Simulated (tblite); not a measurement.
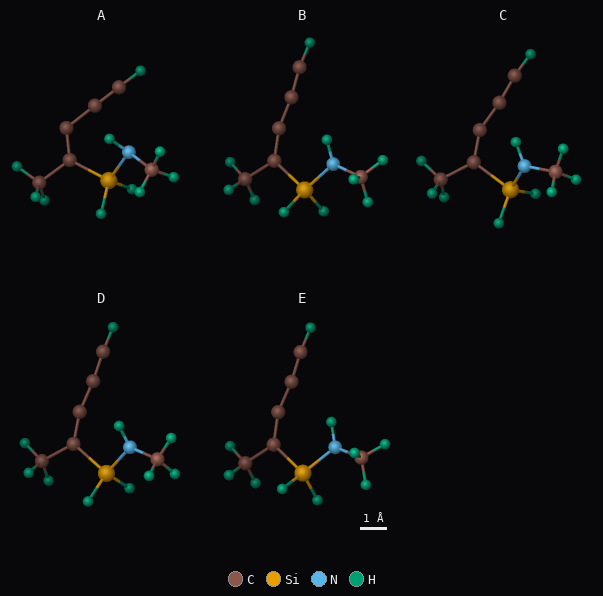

5 geometries from one relaxation of C6H10NSi (multiplicity 2), in shuffled order. Style: ball-and-stick. Shown at a tilt.

Theory: GFN2-xTB geometry optimisation, gas phase (tblite 0.8.0). 

> Put them in the order of the run, from the start to the converged end.

A, C, D, B, E. They are steps 0, 40, 93, 131, 176, at +103.5 kJ/mol, +11.6 kJ/mol, +5.12 kJ/mol, +1.80 kJ/mol relative to the last. Over 176 geometry steps the energy falls by 103.5 kJ/mol. The atom that moves furthest after the best rigid fit is an H atom (1.61 Å). By element the largest moves are H 1.61 Å, C 1.07 Å, Si 0.69 Å, N 0.54 Å. Near-neighbour distances that change, for instance: C–C 1.437 → 1.321 Å, N–Si 1.798 → 1.709 Å, C–Si 1.834 → 1.910 Å, H–N 1.063 → 1.009 Å. Bond angles that change, for instance: C–C–C 119.9° → 160.4°, Si–N–C 112.7° → 123.9°, Si–N–H 107.8° → 118.7°. Among other motions, groups turn about C–Si by about 40°.

Timing: the GFN2-xTB geometry optimisation behind this (18 atoms in its input) took 1.3 s of wall time on one thread of Arm Neoverse V2, with a peak memory of 0.18 GiB. The host was shared with other jobs, which can slow a run.
